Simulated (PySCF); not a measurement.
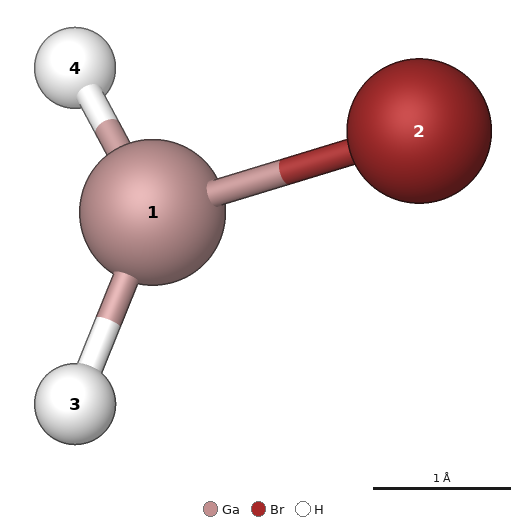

Atoms carry their numbers in the input. The geometry was computed by an optimisation with PBE0-D4/def2-TZVP. No frequency run is at hand to confirm it as a minimum.

### How are the neighbours of atom 1 arranged?

Ga1 has 3 neighbours (Br2 at 2.29, H3 at 1.56, H4 at 1.56 Å); the arrangement is trigonal planar.

The PBE0-D4/def2-TZVP run behind this (4 atoms in its input) took 55 s (wall time) on 4 threads of Arm Neoverse V1. The host was shared with other jobs.
